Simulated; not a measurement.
```sh
dft run in.yaml --threads 4 --pin off --events-out ev --progress --plain --max-ram 9574MiB
```

```yaml
crystal:
  periodic: [false, false, false]
  atoms:
    - {symbol: O, position_ang: [0.163478, 0.587958, -1.091121]}
    - {symbol: H, position_ang: [0.072454, 1.360948, -0.529875]}
    - {symbol: H, position_ang: [-0.550653, 0.657104, -1.728324]}
basis:
  gaussian: {orbitals: def2-TZVPP}
hamiltonian: {xc: {name: B2PLYP}}
```

What structure does this define?

Formula H₂O. This geometry has C2v symmetry. Coordination: 1 O bent.

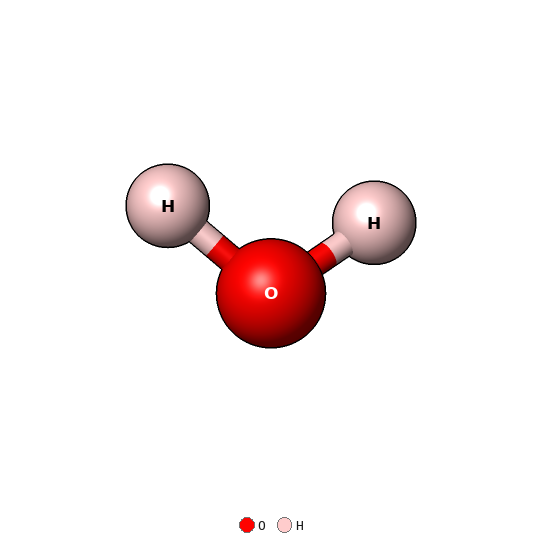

Timing: a run of the calculation behind this (3 atoms in its input) needed 0.35 s of wall time on 4 threads of Arm Neoverse V1. The host was shared, so the time is rough. The program was a development build.
